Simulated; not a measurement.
# Na2WAu3: a trial structure relaxed, part 2 of 4

The task: take a trial cell of Na2WAu3 to zero force and stress.

DFT PBE, scalar-relativistic, plane waves, PAW. The steps go on from the part before.

### 3 A loose first relaxation

File input.yaml:

```yaml
crystal:
  lattice:
    - [6.22435015, 0.0, 0.0]
    - [-3.11217508, 5.39044535, 0.0]
    - [0.0, 0.0, 3.4095165]
  atoms:
    - { symbol: Na, position: [0.33333333, 0.66666667, 0.0] }
    - { symbol: Na, position: [0.66666667, 0.33333333, 0.0] }
    - { symbol: W, position: [0.0, 0.0, 0.0] }
    - { symbol: Au, position: [0.5, 0.0, 0.5] }
    - { symbol: Au, position: [0.5, 0.5, 0.5] }
    - { symbol: Au, position: [0.0, 0.5, 0.5] }
basis:
  ecutwfc: 420
kpoints:
  mp_grid: { grid: [3, 3, 6] }
hamiltonian:
  xc: pbe
scf:
  occupations: { method: gaussian, width: 0.1 }
  lower_state_search: "off"
output:
  forces: true
  stress: true
  eigenvalues: true
relax:
  adjacent_minimum: "off"
  f_tol: 0.04
  max_steps: 70
  cell: { stress_tol: 0.4 }
```

Run with:

```bash
> dft run input.yaml --threads 1 --pin off --max-ram 2048MiB --backend cpu --events-out ev --progress --plain --runs-dir out
```

Standard output:

```text
Warning: RAYON_NUM_THREADS=1 ignored (pool sized by the plan → 1); use --threads N
Engine: dft, aarch64-unknown-linux-gnu
Pseudopotentials: kind: paw
Pseudopotential: Na, paw, valence charge 9, recommended cutoff 420 eV (normal), Na.paw
Pseudopotential: W, paw, valence charge 14, recommended cutoff 420 eV (normal), W.paw
Pseudopotential: Au, paw, valence charge 19, recommended cutoff 420 eV (normal), Au.paw
Functional definition: PBE
  parameter kappa = 0.804
  parameter beta = 0.06672455060314922
  exchange = pbe_x(kappa = kappa, mu = beta*pi^2/3)
  correlation = pbe_c(beta = beta)
Crystal: 6 atoms, lattice volume = 114.396 Å³
Basis set: ecut = 420 eV, 2219 PW (Γ), exchange–correlation on 90×90×48 points (8 copies of the dense FFT grid, shifted against one another)
Bands: 54, of which v1, the nominal top of the filled ones, is band 45 counted from 1 (44 counted from 0)
Symmetry: 24 space group operations
Space group: P6/mmm (ITA 191), of the structure as read, at distance tolerance 4.9e-5 Å
k-points: 12 of 54
Non-local potential: Na, projectors of the file, l = 0: 3, l = 1: 2, l = 2: 1
Non-local potential: W, projectors of the file, l = 0: 3, l = 1: 2, l = 2: 2, l = 3: 1
Non-local potential: Au, projectors of the file, l = 0: 3, l = 1: 2, l = 2: 2, l = 3: 1
PAW form: soft (Blöchl's): semilocal exchange-correlation on the pseudo side does not see the compensation charge
PAW one-centre angular grid: Na, 110 points (default); XC on 64 Gauss nodes
PAW one-centre angular grid: W, 590 points (default); XC on 64 Gauss nodes
PAW one-centre angular grid: Au, 590 points (default); XC on 64 Gauss nodes
Initial density: superposition of atomic densities (neutral atoms: chi_scale 0, normalization atom), corrected by the library's trained network
Initial wavefunctions: pseudopotential atomic-orbital guess
Functional: x = pbe(κ = 0.804, μ = 0.2195149727645171), c = pbe(β = 0.06672455060314922)
SCF iter   1: F=—  HF=-52797.504595 eV  |F-HF|=—  |Δ(HF+E_count)|=         —  Δρ=9.36e-3  dr2=1.28e-1  ethr=1.77e-3  ⟨swp⟩=6.5  Hψ=2132  notcnv=0  defer=1
preconditioner: auto → Kerker (q_TF=auto, 2.617 Å⁻¹)  [metal: Δε(μ)=0.048 eV  Ē_g=11.405 eV  σ=0.100 eV  W_gap=0.26  n_scr=32 (ndim 8)  ℏωp=25.3 eV  f_vac=0.000  D(μ)=5.52/eV (n_scr^D=44)]
SCF iter   2: F=—  HF=-52797.488686 eV  |F-HF|=—  |Δ(HF+E_count)|=   1.59e-2  Δρ=3.63e-3  dr2=3.05e-2  ethr=1.44e-4  ⟨swp⟩=1.0  Hψ=756  notcnv=0  defer=1
preconditioner: auto → Resta (q_TF=auto, 2.617 Å⁻¹)  ε∞=5.9  [insulator: Δε(μ)=0.121 eV  Ē_g=11.413 eV  σ=0.100 eV  W_gap=0.53  n_scr=32 (ndim 8)  ℏωp=25.3 eV  f_vac=0.000  D(μ)=6.22/eV (n_scr^D=68)  ε∞_Penn≈5.9]
SCF iter   3: F=—  HF=-52797.484308 eV  |F-HF|=—  |Δ(HF+E_count)|=   4.38e-3  Δρ=9.68e-4  dr2=3.03e-3  ethr=3.42e-5  ⟨swp⟩=1.7  Hψ=630  notcnv=0  defer=1
SCF iter   4: F=—  HF=-52797.483754 eV  |F-HF|=—  |Δ(HF+E_count)|=   5.53e-4  Δρ=2.40e-4  dr2=6.87e-5  ethr=3.41e-6  ⟨swp⟩=2.1  Hψ=856  notcnv=0  defer=1
SCF iter   5: F=—  HF=-52797.483736 eV  |F-HF|=—  |Δ(HF+E_count)|=   1.81e-5  Δρ=8.07e-5  dr2=6.60e-6  ethr=7.72e-8  ⟨swp⟩=2.1  Hψ=984  notcnv=0  defer=1
SCF iter   6: F=—  HF=-52797.483734 eV  |F-HF|=—  |Δ(HF+E_count)|=   2.09e-6  Δρ=2.20e-5  dr2=2.98e-7  ethr=7.41e-9  ⟨swp⟩=2.0  Hψ=1021  notcnv=0  defer=1
SCF iter   7: F=-52797.483734 eV  HF=-52797.483734 eV  |F-HF|=1.30e-8  |Δ(HF+E_count)|=   5.16e-8  Δρ=4.49e-6  dr2=3.10e-8  ethr=1.12e-10  ⟨swp⟩=8.3  Hψ=2588  notcnv=0
SCF 1 converged in 7 iterations: F = -52797.483734 eV  dr2 = 3.10e-8
relax step   1: F+E_penalty+E_count = -52797.48373399 eV  Δ(F+E_penalty+E_count) = +0.000e0 eV  max|allowed force component| = 2.409e-17 eV/Å  Δτ_max = 0.0000 Å  P = +5.957 GPa  Ω = 114.396 Å³  (7 SCF iters, dr2 threshold 1.00e-7 eV, accepted)
Crystal: 6 atoms, lattice volume = 118.204 Å³
Basis set: ecut = 420 eV, 2285 PW (Γ), exchange–correlation on 90×90×48 points (8 copies of the dense FFT grid, shifted against one another)
Initial density: handed on by an earlier stage of this run
Initial wavefunctions: those handed on with the density
iter 1 solved again at ethr=3.77e-5 eV; its pass at ethr=3.10e-3 eV (dr2=3.36e-2 eV) is discarded
SCF iter   1: F=—  HF=-52797.917583 eV  |F-HF|=—  |Δ(HF+E_count)|=         —  Δρ=5.74e-3  dr2=3.27e-2  ethr=3.77e-5  ⟨swp⟩=2.0  Hψ=2993  notcnv=0
preconditioner: auto → Kerker (q_TF=auto, 2.602 Å⁻¹)  [metal: Δε(μ)=0.048 eV  Ē_g=11.242 eV  σ=0.100 eV  W_gap=0.26  n_scr=32 (ndim 8)  ℏωp=24.9 eV  f_vac=0.000  D(μ)=7.54/eV (n_scr^D=68)]
SCF iter   2: F=—  HF=-52797.913986 eV  |F-HF|=—  |Δ(HF+E_count)|=   3.60e-3  Δρ=3.24e-3  dr2=1.30e-2  ethr=3.68e-5  ⟨swp⟩=1.0  Hψ=648  notcnv=0
SCF iter   3: F=—  HF=-52797.912417 eV  |F-HF|=—  |Δ(HF+E_count)|=   1.57e-3  Δρ=4.12e-4  dr2=2.58e-4  ethr=1.46e-5  ⟨swp⟩=1.8  Hψ=665  notcnv=0
SCF iter   4: F=—  HF=-52797.912437 eV  |F-HF|=—  |Δ(HF+E_count)|=   2.04e-5  Δρ=1.91e-4  dr2=4.30e-5  ethr=2.90e-7  ⟨swp⟩=2.3  Hψ=941  notcnv=0
SCF iter   5: F=—  HF=-52797.912437 eV  |F-HF|=—  |Δ(HF+E_count)|=   7.06e-8  Δρ=5.34e-5  dr2=4.19e-6  ethr=4.83e-8  ⟨swp⟩=2.3  Hψ=1028  notcnv=0
SCF iter   6: F=-52797.912436 eV  HF=-52797.912436 eV  |F-HF|=6.88e-8  |Δ(HF+E_count)|=   9.77e-7  Δρ=1.90e-5  dr2=3.82e-7  ethr=6.74e-10  ⟨swp⟩=6.5  Hψ=2579  notcnv=0
SCF 2 converged in 6 iterations: F = -52797.912436 eV  dr2 = 3.82e-7
relax step   2: F+E_penalty+E_count = -52797.91243617 eV  Δ(F+E_penalty+E_count) = -4.287e-1 eV  max|allowed force component| = 6.264e-18 eV/Å  Δτ_max = 0.0000 Å  P = +2.757 GPa  Ω = 118.204 Å³  energy of the carried Pulay correction = -9.714e-4 eV  (6 SCF iters, dr2 threshold 6.00e-7 eV, accepted)
Crystal: 6 atoms, lattice volume = 119.946 Å³
Basis set: ecut = 420 eV, 2311 PW (Γ), exchange–correlation on 90×90×48 points (8 copies of the dense FFT grid, shifted against one another)
iter 1 solved again at ethr=7.30e-5 eV; its pass at ethr=3.10e-3 eV (dr2=6.49e-2 eV) is discarded
SCF iter   1: F=—  HF=-52798.317695 eV  |F-HF|=—  |Δ(HF+E_count)|=         —  Δρ=5.37e-3  dr2=6.52e-2  ethr=7.30e-5  ⟨swp⟩=1.6  Hψ=2807  notcnv=0
preconditioner: auto → Resta (q_TF=auto, 2.596 Å⁻¹)  ε∞=5.9  [insulator: Δε(μ)=0.115 eV  Ē_g=11.145 eV  σ=0.100 eV  W_gap=0.58  n_scr=32 (ndim 8)  ℏωp=24.7 eV  f_vac=0.000  D(μ)=6.35/eV (n_scr^D=56)  ε∞_Penn≈5.9]
SCF iter   2: F=—  HF=-52798.312062 eV  |F-HF|=—  |Δ(HF+E_count)|=   5.63e-3  Δρ=2.82e-3  dr2=1.72e-2  ethr=7.30e-5  ⟨swp⟩=1.1  Hψ=649  notcnv=0
SCF iter   3: F=—  HF=-52798.310209 eV  |F-HF|=—  |Δ(HF+E_count)|=   1.85e-3  Δρ=3.08e-4  dr2=8.86e-5  ethr=1.93e-5  ⟨swp⟩=1.7  Hψ=660  notcnv=0
SCF iter   4: F=—  HF=-52798.310382 eV  |F-HF|=—  |Δ(HF+E_count)|=   1.72e-4  Δρ=1.12e-4  dr2=1.82e-5  ethr=9.96e-8  ⟨swp⟩=2.0  Hψ=971  notcnv=0
SCF iter   5: F=—  HF=-52798.310382 eV  |F-HF|=—  |Δ(HF+E_count)|=   1.40e-8  Δρ=3.23e-5  dr2=1.81e-6  ethr=2.04e-8  ⟨swp⟩=2.0  Hψ=1025  notcnv=0
SCF iter   6: F=-52798.310381 eV  HF=-52798.310382 eV  |F-HF|=1.09e-8  |Δ(HF+E_count)|=   1.50e-7  Δρ=7.72e-6  dr2=3.39e-8  ethr=6.74e-10  ⟨swp⟩=5.6  Hψ=2411  notcnv=0
SCF 3 converged in 6 iterations: F = -52798.310381 eV  dr2 = 3.39e-8
relax step   3: F+E_penalty+E_count = -52798.31038150 eV  Δ(F+E_penalty+E_count) = -3.979e-1 eV  max|allowed force component| = 1.156e-17 eV/Å  Δτ_max = 0.0000 Å  P = +1.064 GPa  Ω = 119.946 Å³  energy of the carried Pulay correction = -1.480e-3 eV  (6 SCF iters, dr2 threshold 6.00e-7 eV, accepted)
[... from here on, the SCF cycles and remarks between the steps are left out ...]
relax step   4: F+E_penalty+E_count = -52798.68962140 eV  Δ(F+E_penalty+E_count) = -3.792e-1 eV  max|allowed force component| = 9.445e-18 eV/Å  Δτ_max = 0.0000 Å  P = +0.245 GPa  Ω = 119.906 Å³  energy of the carried Pulay correction = -1.607e-3 eV  (6 SCF iters, dr2 threshold 6.00e-7 eV, accepted)
relax step   5: F+E_penalty+E_count = -52799.01864393 eV  Δ(F+E_penalty+E_count) = -3.290e-1 eV  max|allowed force component| = 1.147e-17 eV/Å  Δτ_max = 0.0000 Å  P = -0.057 GPa  Ω = 118.617 Å³  energy of the carried Pulay correction = -1.471e-3 eV  (8 SCF iters, dr2 threshold 6.00e-7 eV, accepted)
relax step   6: F+E_penalty+E_count = -52799.20920140 eV  Δ(F+E_penalty+E_count) = -1.906e-1 eV  max|allowed force component| = 2.197e-17 eV/Å  Δτ_max = 0.0000 Å  P = +0.307 GPa  Ω = 116.047 Å³  energy of the carried Pulay correction = -1.049e-3 eV  (8 SCF iters, dr2 threshold 6.00e-7 eV, accepted)
relax step   7: F+E_penalty+E_count = -52799.21608418 eV  Δ(F+E_penalty+E_count) = -6.883e-3 eV  max|allowed force component| = 1.156e-18 eV/Å  Δτ_max = 0.0000 Å  P = -1.164 GPa  Ω = 116.971 Å³  energy of the carried Pulay correction = -1.324e-3 eV  (6 SCF iters, dr2 threshold 6.00e-7 eV, accepted)
relax step   8: F+E_penalty+E_count = -52799.22192577 eV  Δ(F+E_penalty+E_count) = -5.842e-3 eV  max|allowed force component| = 1.128e-17 eV/Å  Δτ_max = 0.0000 Å  P = -0.065 GPa  Ω = 115.802 Å³  energy of the carried Pulay correction = -1.041e-3 eV  (6 SCF iters, dr2 threshold 6.00e-7 eV, accepted)
relax step   9: F+E_penalty+E_count = -52799.41037087 eV  Δ(F+E_penalty+E_count) = -1.884e-1 eV  max|allowed force component| = 9.252e-18 eV/Å  Δτ_max = 0.0000 Å  P = +2.293 GPa  Ω = 115.802 Å³  stress off target by 6.68e0 GPa  SCF on the basis re-selected at this cell (its energy is not comparable with the rows above)  (8 SCF iters)
relax step  10: F+E_penalty+E_count = -52799.53371629 eV  Δ(F+E_penalty+E_count) = -1.233e-1 eV  max|allowed force component| = 1.947e-17 eV/Å  Δτ_max = 0.0000 Å  P = +2.206 GPa  Ω = 116.319 Å³  energy of the carried Pulay correction = -1.002e-4 eV  (7 SCF iters, dr2 threshold 6.00e-7 eV, accepted)
relax step  11: F+E_penalty+E_count = -52799.61160876 eV  Δ(F+E_penalty+E_count) = -7.789e-2 eV  max|allowed force component| = 1.031e-17 eV/Å  Δτ_max = 0.0000 Å  P = +0.541 GPa  Ω = 119.785 Å³  energy of the carried Pulay correction = -9.372e-4 eV  (7 SCF iters, dr2 threshold 6.00e-7 eV, accepted)
relax step  12: F+E_penalty+E_count = -52799.61704859 eV  Δ(F+E_penalty+E_count) = -5.440e-3 eV  max|allowed force component| = 6.361e-18 eV/Å  Δτ_max = 0.0000 Å  P = +0.125 GPa  Ω = 120.901 Å³  energy of the carried Pulay correction = -1.235e-3 eV  (6 SCF iters, dr2 threshold 6.00e-7 eV, accepted)
Basis set: ecut = 420 eV, 2337 PW (Γ), exchange–correlation on 80×80×64 points (8 copies of the dense FFT grid, shifted against one another)
iter 1 solved again at ethr=1.34e-7 eV; its pass at ethr=3.10e-3 eV (dr2=1.19e-4 eV) is discarded
SCF iter   1: F=—  HF=-52799.610786 eV  |F-HF|=—  |Δ(HF+E_count)|=         —  Δρ=9.53e-4  dr2=3.03e-5  ethr=1.34e-7  ⟨swp⟩=3.0  Hψ=3707  notcnv=0
preconditioner: auto → Kerker (q_TF=auto, 2.592 Å⁻¹)  [metal: Δε(μ)=0.011 eV  Ē_g=11.352 eV  σ=0.100 eV  W_gap=0.06  n_scr=26 (ndim 8)  ℏωp=24.6 eV  f_vac=0.000  D(μ)=11.86/eV (n_scr^D=150)]
SCF iter   2: F=—  HF=-52799.616521 eV  |F-HF|=—  |Δ(HF+E_count)|=   5.73e-3  Δρ=4.84e-4  dr2=6.89e-6  ethr=3.40e-8  ⟨swp⟩=2.0  Hψ=864  notcnv=0
SCF iter   3: F=—  HF=-52799.618439 eV  |F-HF|=—  |Δ(HF+E_count)|=   1.92e-3  Δρ=3.52e-5  dr2=1.52e-7  ethr=7.74e-9  ⟨swp⟩=2.0  Hψ=861  notcnv=0
SCF iter   4: F=—  HF=-52799.618448 eV  |F-HF|=—  |Δ(HF+E_count)|=   9.24e-6  Δρ=5.03e-6  dr2=3.50e-8  ethr=1.71e-10  ⟨swp⟩=2.6  Hψ=1028  notcnv=0
SCF iter   5: F=—  HF=-52799.618448 eV  |F-HF|=—  |Δ(HF+E_count)|=   1.46e-9  Δρ=1.92e-6  dr2=9.76e-9  ethr=3.93e-11  ⟨swp⟩=1.3  Hψ=652  notcnv=0
SCF iter   6: F=-52799.618448 eV  HF=-52799.618448 eV  |F-HF|=9.17e-10  |Δ(HF+E_count)|=  6.11e-10  Δρ=7.76e-7  dr2=1.71e-9  ethr=4.31e-12  ⟨swp⟩=4.2  Hψ=1967  notcnv=0
SCF 13 converged in 6 iterations: F = -52799.618448 eV  dr2 = 1.71e-9
relax step  13: F+E_penalty+E_count = -52799.61844839 eV  Δ(F+E_penalty+E_count) = -1.400e-3 eV  max|allowed force component| = 4.626e-18 eV/Å  Δτ_max = 0.0000 Å  P = +0.132 GPa  Ω = 120.901 Å³  stress off target by 1.50e-1 GPa  SCF on the basis re-selected at this cell (its energy is not comparable with the rows above)  (6 SCF iters)
basis re-selected at this cell: Δ(F+E_penalty+E_count) = -1.400e-3 eV, ΔP = +0.007 GPa vs the last step (what re-selecting the basis moved, of the pressure what is left beyond the Pulay correction that the steps carried, after the strain that the cell walked since its last selection, with what the two solves' SCF thresholds leave and, on support functions, any second-order correction that the steps lacked; it is no measure of the basis error at this ecutwfc). The dense FFT grid was sized anew with the basis: this SCF ran on 40×40×32 points, the steps before it on 40×40×30, so part of this shift can come from that change (see relax.cell in the input reference). This SCF's stress stands 1.50e-1 GPa from its target on what of the cell is left free (relax.cell.stress_tol is 4.00e-1 GPa) and its largest allowed force component is 4.63e-18 eV/Å (relax.f_tol is 4.00e-2 eV/Å): within both
SCF converged after 6 iterations
Free energy (F): -52799.618448 eV
Harris-Foulkes:  -52799.618448 eV  (|F-HF|=9.17e-10)
Internal energy: -52799.559162 eV  (E = F + TS)
E sigma→0 (E₀):  -52799.588805 eV
Entropy (-TS):   -0.059287 eV (-9.881 meV/atom)
Fermi energy:    12.623706 eV
--- Per-component energies (eV) ---
  E_band       = -1553.969222
  E_kinetic    = 2500.474840
  E_local      = -10602.632847  (includes V_loc(G=0)·N_el)
  E_nonlocal   = 456.295701
  E_hartree    = 4269.147152
  E_xc         = -1023.716306
  E_vxc        = -1157.634513  (∫ρ·V_xc dr)
  E_paw        = -38208.440330  (= ΣΔE_a)
  E_vpaw       = -1288.772096  (= ΣTr[D̂ρ^β])
  E_aug_tail   = 0.004069  (compensation charges beyond the density's cutoff)
  E_ewald      = -10190.691441
  E_smearing   = -0.059287  (= −TS)
  E_closure    = -0.000000  (closes the sum)
  Σ components = -52799.618448   (vs F -52799.618448, Δ=0.00e0)
--- Forces (eV/Å), atoms counted from 1 ---
  atom   1  Na     0.00000000    -0.00000000     0.00000000
  atom   2  Na    -0.00000000     0.00000000     0.00000000
  atom   3  W      0.00000000    -0.00000000     0.00000000
  atom   4  Au     0.00000000    -0.00000000     0.00000000
  atom   5  Au    -0.00000000     0.00000000     0.00000000
  atom   6  Au     0.00000000    -0.00000000     0.00000000
  max |Σ_I F_I| component: 2.31e-18 eV/Å
--- Stress (GPa, compression-positive) ---
        0.122877       0.000000       0.000000
        0.000000       0.122877       0.000000
        0.000000       0.000000       0.150457
  P = ⅓ Tr σ = 0.1321 GPa (1.321 kbar)
--- Band table (eV; the first three rows and the last of 12) ---
  k-point 0: bands = ["-92.9826", "-92.9689", "-92.9689", "-61.5259", "-44.6905", "-44.4875", "-44.4875", "-44.3967", "-44.3678", "-44.3678", "-44.3267", "-44.3267", "-44.2721", "-38.8070", "-38.7967", "-25.8860", "-25.6342", "-25.6342", "-10.7862", "-10.7862", "-10.7782", "-10.7679", "-10.7104", "-10.7104", "4.3952", "6.4148", "6.6091", "6.6091", "6.9364", "7.5589", "7.8137", "7.8137", "8.6441", "8.6441", "9.5385", "9.6185", "9.6185", "9.6400", "9.6400", "11.2835", "12.4167", "12.6285", "12.6285", "12.8679", "13.1762", "13.1762", "13.5211", "13.5211", "13.5793", "14.1076", "16.3015", "16.3015", "19.0542", "19.0542"]
  k-point 1: bands = ["-92.9826", "-92.9689", "-92.9689", "-61.5259", "-44.6905", "-44.4875", "-44.4875", "-44.3968", "-44.3678", "-44.3678", "-44.3267", "-44.3267", "-44.2721", "-38.8067", "-38.7968", "-25.8863", "-25.6342", "-25.6342", "-10.7852", "-10.7852", "-10.7820", "-10.7660", "-10.7108", "-10.7108", "4.4682", "6.5505", "6.6141", "6.6141", "6.8845", "7.6269", "7.8159", "7.8159", "8.7310", "8.7310", "9.5323", "9.6268", "9.6268", "9.6427", "9.6427", "11.2835", "11.5825", "12.4871", "12.4871", "12.5000", "12.5000", "12.8873", "13.0024", "14.4790", "14.4790", "15.5007", "16.2415", "16.2415", "18.6290", "18.6290"]
  k-point 2: bands = ["-92.9826", "-92.9689", "-92.9689", "-61.5259", "-44.6904", "-44.4875", "-44.4875", "-44.3971", "-44.3679", "-44.3679", "-44.3267", "-44.3267", "-44.2721", "-38.8063", "-38.7970", "-25.8870", "-25.6342", "-25.6342", "-10.7897", "-10.7832", "-10.7832", "-10.7622", "-10.7115", "-10.7115", "4.6092", "6.6238", "6.6238", "6.7848", "6.9243", "7.8205", "7.8205", "7.8586", "8.9232", "8.9232", "9.5199", "9.6481", "9.6481", "9.6522", "9.6522", "9.9443", "11.2836", "11.9612", "11.9612", "12.2044", "12.2044", "12.9378", "13.2774", "15.8034", "15.8034", "16.1184", "16.1184", "16.5944", "18.0602", "18.0602"]
  k-point 11: bands = ["-92.9758", "-92.9758", "-92.9689", "-61.5259", "-44.5724", "-44.5724", "-44.4425", "-44.3826", "-44.3826", "-44.3724", "-44.3679", "-44.3171", "-44.3171", "-38.8016", "-38.8016", "-25.8873", "-25.6342", "-25.6342", "-10.7932", "-10.7767", "-10.7767", "-10.7470", "-10.7470", "-10.7022", "6.6967", "6.6967", "7.2550", "7.5941", "7.5941", "7.6147", "8.0561", "8.0561", "8.6549", "8.6549", "8.7588", "8.7588", "8.9092", "9.1930", "9.2769", "9.5379", "9.5379", "11.1635", "11.8750", "11.9853", "11.9853", "13.2020", "13.4878", "13.4878", "13.6027", "13.6027", "17.7909", "17.9959", "19.4632", "19.4632"]
--- Relaxed structure (11 steps of the walk, 11 accepted, 2 SCFs on fresh bases) ---
  F+E_penalty+E_count = -52799.61844839 eV   max|allowed force component| = 4.626e-18 eV/Å   (the final SCF, on the basis selected at the relaxed cell)
  cell:  # Å, volume = 120.9009 Å³
    - [5.472462786808042, 2.538038291525601e-9, 0.0]
    - [-2.7362313956020263, 4.73929179337173, 0.0]
    - [0.0, 0.0, 4.661582412124202]
  atoms:
    - { symbol: Na, position: [0.33333333333333326, 0.6666666666666666, 0.0] }
    - { symbol: Na, position: [0.6666666666666665, 0.33333333333333326, 0.0] }
    - { symbol: W, position: [-7.937326531840502e-36, -6.255604125417071e-35, 0.0] }
    - { symbol: Au, position: [0.49999999999999994, 5.169878828456423e-26, 0.4999999999999999] }
    - { symbol: Au, position: [0.4999999999999999, 0.4999999999999999, 0.4999999999999999] }
    - { symbol: Au, position: [0.0, 0.49999999999999994, 0.4999999999999999] }
```

It took 50 s on 1 thread of Arm Neoverse V2, shared host; peak memory 0.41 GiB.

Relaxation path:

```csv
step,energy from step 1 (eV/cell),largest force component (eV/Å),pressure (GPa),volume (Å³)
1,0.0000,0.0000,5.96,114.40
2,-0.4287,0.0000,2.76,118.20
3,-0.8266,0.0000,1.06,119.95
4,-1.2059,0.0000,0.24,119.91
5,-1.5349,0.0000,-0.06,118.62
6,-1.7255,0.0000,0.31,116.05
7,-1.7323,0.0000,-1.16,116.97
8,-1.7382,0.0000,-0.06,115.80
9,-1.9266,0.0000,2.29,115.80
10,-2.0500,0.0000,2.21,116.32
11,-2.1279,0.0000,0.54,119.78
12,-2.1333,0.0000,0.13,120.90
13,-2.1347,0.0000,0.13,120.90
```

Step 1 is the start. Steps 9, 13 each repeat the geometry before them on a plane-wave basis chosen anew, so the energy can jump there without any move.

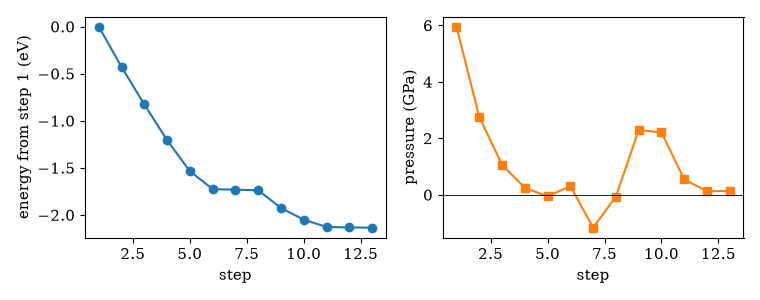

Energy and pressure along the relaxation.

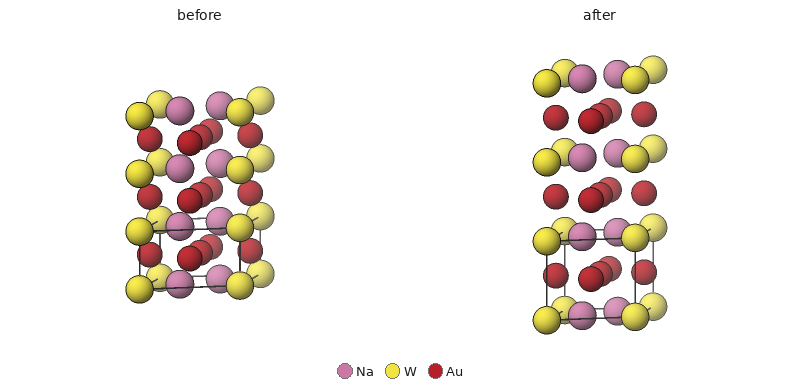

Before and after, at one scale.

|  | before | after | change |
| --- | --- | --- | --- |
| a (Å) | 6.224 | 5.472 | -12.1 % |
| b (Å) | 6.224 | 5.472 | -12.1 % |
| c (Å) | 3.410 | 4.662 | +36.7 % |
| volume (Å³/atom) | 19.07 | 20.15 | +5.7 % |
| shortest distance (Å) | 2.477 | 2.736 | +10.5 % |
| space group (0.01 Å) | P6/mmm | P6/mmm | same |

Forces and stress were held to the start's 24 operations: a distortion of lower symmetry was not tested.

(Continued in part 3 of 4.)
